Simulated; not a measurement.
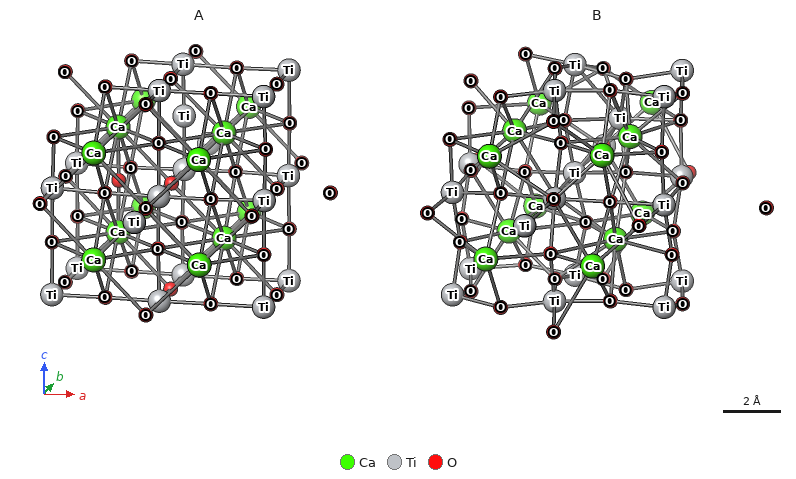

Two geometries of a defect cell of composition Ca8Ti9O24, drawn at one scale. One is the start of a relaxation, the other its converged end. A ball-and-stick model of the atoms within 5.8 Å of the atom that moves most (axes of the cell of the calculation (origin shifted)), seen slightly off an axis.

Level of theory: DFT, PBEsol, PAW, plane waves. Settings: plane-wave cutoff 420 eV; k-point mesh 1 × 1 × 1; mesh shifted by (0.25, 0.25, 0.25); collinear spin; atoms relaxed in a fixed cell; force threshold 0.03 eV/Å; at most 80 steps.

Q: Which of the two is the end point?

A: Structure B is the relaxed one. The atom that moves furthest is an O atom (2.46 Å along [−1 2 3]). By element the largest moves are O 2.46 Å, Ti 1.35 Å, Ca 0.85 Å. The lattice vectors keep their values. Some distances before and after: O–Ti 4.300 → 2.023 Å, Ca–O 4.739 → 2.591 Å, O–Ti 1.924 → 3.975 Å, Ca–O 2.688 → 4.668 Å. New bonds form, among them: Ca–O (4.26 → 2.65 Å), Ca–O (4.74 → 2.59 Å), O–Ti (2.67 → 2.15 Å), O–Ti (2.68 → 2.01 Å). Bonds break, among them: Ca–O (2.67 → 3.78 Å), Ca–O (2.68 → 3.53 Å), Ca–O (2.69 → 3.51 Å), Ca–O (2.69 → 3.59 Å). Among the angles between lasting bonds that change: O–Ti–O 178.9° → 85.2°, O–Ti–O 88.0° → 177.7°, Ca–O–Ca 177.7° → 100.2°. The energy falls by 20.710 eV per cell of the calculation in 31 geometry steps. The largest force component goes from 4.8 to 0.023 eV/Å. The program noted that the starting moments weren't kept. The run took 5.8 min on 7 threads of Arm Neoverse-V2, peak memory 1.5 GiB.

Limits of the set-up: the periodic images lie only 7.7 Å apart, so the values are limited by the cell's size.
